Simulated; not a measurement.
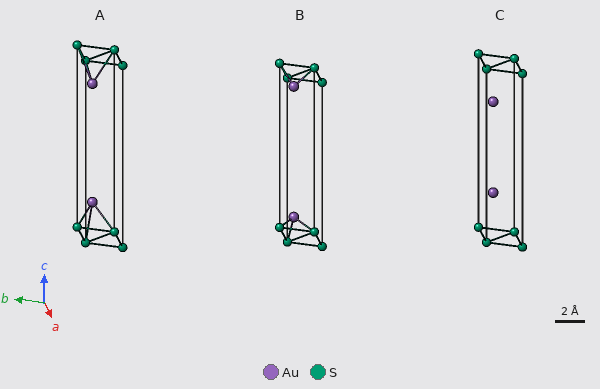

3 geometries from one relaxation of solid Au2S (built on the Te2Mo-187 type type), in shuffled order. A ball-and-stick model of the cell of the calculation, seen from a free direction.

Computed with an electronic-structure code, DFT, PBEsol, plane waves, PAW. Settings: plane-wave cutoff 420 eV; k-point mesh 9 × 9 × 2; occupations fermi dirac; smearing width 0.03 eV; no spin polarisation; cell and atoms relaxed; force threshold 0.01 eV/Å; at most 120 steps.

Question: Order the frames from highest to lowest energy.

Answer: B, A, C. They are steps 0, 6, 19, at +6670 meV per atom, +51.2 meV per atom relative to the last. After 17 accepted moves (19 points after the start) the energy has fallen by 6670 meV per atom. Largest force component: 28 eV/Å at the start, under 0.0001 eV/Å at the end. Pressure: 154.15 GPa at the start and 0.00 GPa at the end. The SCF was repeated twice at an unchanged geometry on a basis and grid sized afresh for the cell, which shifted the energy by 0.5 meV per atom at most. The largest moves relative to the cell, 1.82 Å, are those of Au atoms. S stays in place. The volume changes by +12.7 %, with a = b 2.582 → 2.666 Å (+3.3 %), c 12.707 → 13.429 Å (+5.7 %). Near-neighbour distances that change, for instance: Au–Au 2.596 → 6.388 Å, Au–S 1.976 → 3.545 Å, Au–Au 2.582 → 2.666 Å, S–S 2.582 → 2.666 Å. Bonds break: Au–S (1.98 → 3.55 Å). The space group stays P-6m2 (No. 187). Cost: 17 s on 2 threads of AMD EPYC 9R45 96-Core Processor (Zen 5), on a shared host, peak memory 0.44 GiB.
